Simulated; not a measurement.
# Short-range order in 46B₂O₃–32SiO₂–11MgO–11CaO (mol %) glass

A 46B₂O₃–32SiO₂–11MgO–11CaO (mol %) glass at 2.52 g/cm³. 137 atoms were melted at 3000 K with Guillot and Sator's pair potential (2007) with the boron terms of Wang and co-workers (2018) and cooled to 300 K at 1000 K/ps. After that the atoms were relaxed with PBE in the fixed cell. g(r) compares the number of pairs at each distance with that of a uniform spread of atoms; distances are smeared by 0.09 Å. Other pairs aren't drawn.

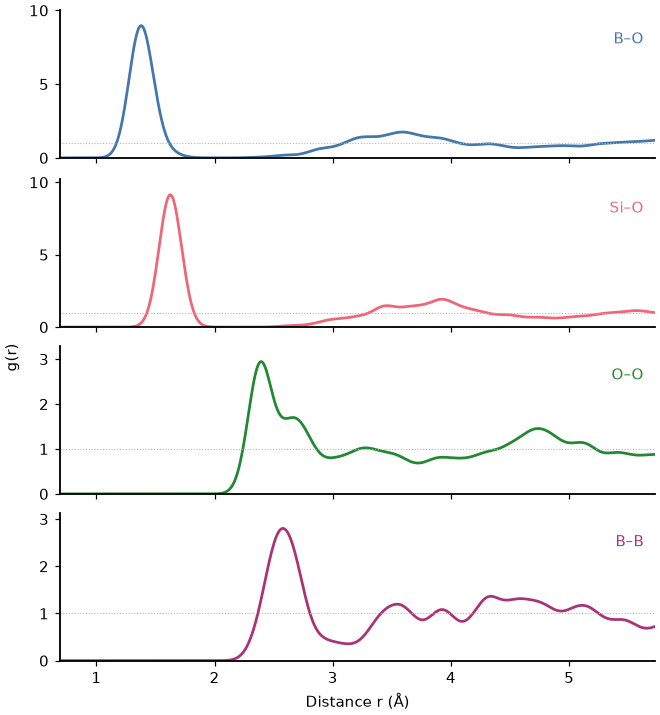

The B–O bonds average 1.41 Å, with a spread of 0.07 Å, and no B–O pair lies between 1.70 and 2.37 Å, so neighbours can be counted without a choice of cutoff: 3.21 for each B atom on average. The Si–O bonds average 1.64 Å, with a spread of 0.03 Å, and no Si–O pair lies between 1.72 and 2.62 Å, so neighbours can be counted without a choice of cutoff: every Si atom has four. The curves end at 5.7 Å, half the width of the periodic box.

Unless a measurement is named, the values are calculated.

Measured cost: 5.6 min on 4 threads of Arm Neoverse V2, shared host (relaxation of atoms, PBE, Ca4Mg4Si12B34O83, 137 atoms, k-mesh 1×1×1, cutoff 420 eV).
